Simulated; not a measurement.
# Phonon sideband, S = 35.1

A model of a colour centre with displaced harmonic modes; the modes are chosen for illustration and stand for no material. The left panel shows two vibrations and how strongly an electronic transition excites each, the right one the spectrum that follows at 300 K. The transition without any vibration lies at 4.561 eV (dashed).

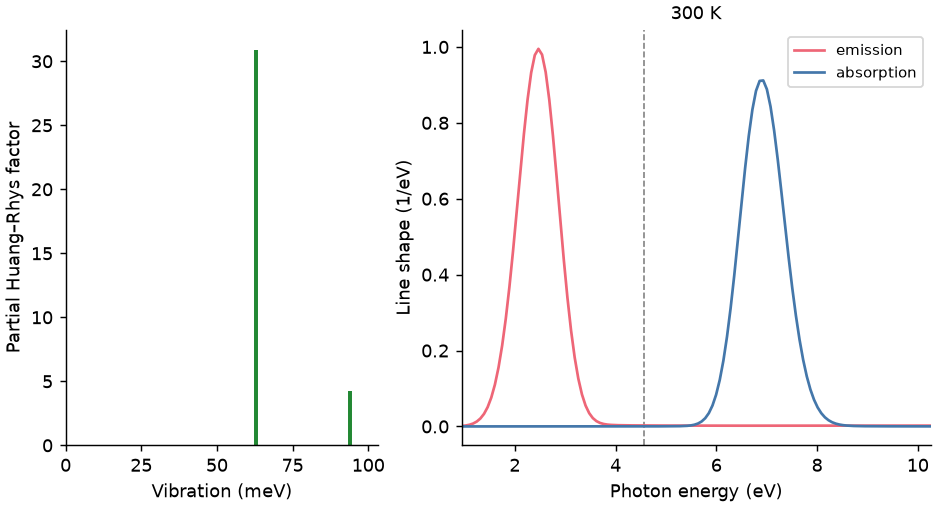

The Huang–Rhys factors add up to 35.14, the mean number of quanta that the transition leaves behind at low temperature. The mode at 62.9 meV carries the largest part of the relaxation energy, which is 2.34 eV in all. At absolute zero the zero-phonon line has a share exp(−35.14) = 5.5 × 10⁻¹⁶ of the line shape, before the factor of the photon energy that emission and absorption add, so the spectrum is all sideband. Emission peaks at 2.468 eV and absorption at 6.932 eV, on either side of the zero-phonon line.

Unless a measurement is named, the values are calculated.

The run (sum-sidebands (post-processing)) took 0.9 s on 1 thread of Arm Neoverse N1, shared host.
